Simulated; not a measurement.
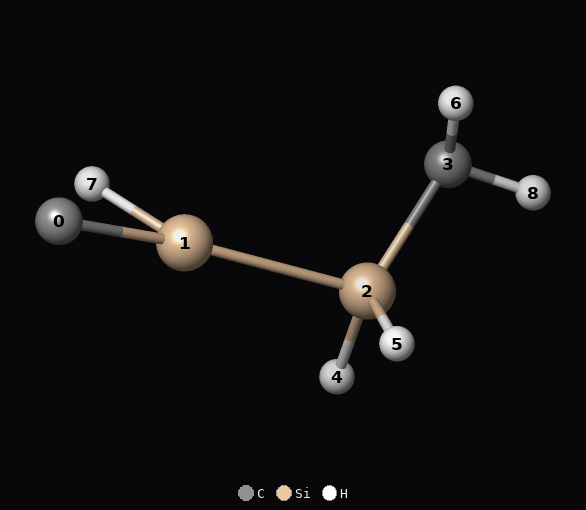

The structure as it stands in the input. Atoms are numbered from 0, in the order of the input.

The calculation was set up as follows.

```yaml
crystal:
  periodic: [false, false, false]
  atoms:
    - {symbol: C, position_ang: [3.361911, -1.683077, -1.220158]}
    - {symbol: Si, position_ang: [1.823014, -0.740484, -0.919235]}
    - {symbol: Si, position_ang: [0.106559, 0.738662, -0.113306]}
    - {symbol: C, position_ang: [-1.342616, -0.186851, 0.555669]}
    - {symbol: H, position_ang: [-0.081272, 1.636690, -1.272643]}
    - {symbol: H, position_ang: [1.084192, 1.288236, 0.872036]}
    - {symbol: H, position_ang: [-1.048235, -0.901313, 1.325529]}
    - {symbol: H, position_ang: [1.789291, -1.738265, -1.929034]}
    - {symbol: H, position_ang: [-2.015220, 0.550160, 1.008465]}
basis:
  gaussian: {orbitals: def2-SVP}
total_charge: 1
hamiltonian: {xc: pbe, dispersion: d4}
relax: {f_tol: 0.03, max_steps: 250}
```

It was started with:

```sh
dft run in.yaml --threads 2 --pin off --events-out ev --progress --plain --max-ram 4352MiB
```

What the program printed (its end):

```
mean field -17882.90271169 eV, -657.1845531878 hartree, gradient 1.7e-5 eV, S^2 0.000000; 2 other end points of the search recorded, 0 dependent functions left out
the calculation of the forces begins
reference -17882.90274586 eV, -657.1845544437 hartree; 22, 22 occupied and 67, 67 virtual orbitals, 998 factors
Total energy: -17883.10733121 eV, -657.1920728165 hartree
Atom 0 at     1.594343    -0.827892    -1.114206 Å, force    -0.016530     0.024788     0.010281 eV/Å
Atom 1 at     0.264981    -1.667830    -0.446016 Å, force    -0.010896    -0.009472     0.001070 eV/Å
Atom 2 at     0.769120     0.683792    -0.256868 Å, force     0.004423     0.000515    -0.000044 eV/Å
Atom 3 at    -0.724878    -0.396832     0.493300 Å, force    -0.001458    -0.013942     0.011009 eV/Å
Atom 4 at     0.184872     1.661447    -1.226807 Å, force     0.007291     0.000280    -0.000605 eV/Å
Atom 5 at     1.575240     1.187562     0.899111 Å, force     0.002319     0.004695    -0.007803 eV/Å
Atom 6 at    -0.735471    -0.514253     1.596973 Å, force    -0.000490    -0.000152    -0.015819 eV/Å
Atom 7 at     2.488742    -0.977207    -1.734537 Å, force     0.001277    -0.004734     0.001974 eV/Å
Atom 8 at    -1.739324    -0.185030     0.096372 Å, force     0.014063    -0.001978    -0.000065 eV/Å
Dipole moment:    -0.224074    -0.244274     0.092911 e Å
```

Timing: the run behind this (9 atoms in its input) took 44 s of wall time on 2 threads of Arm Neoverse V2. The host was shared with other jobs. The program was a development build.
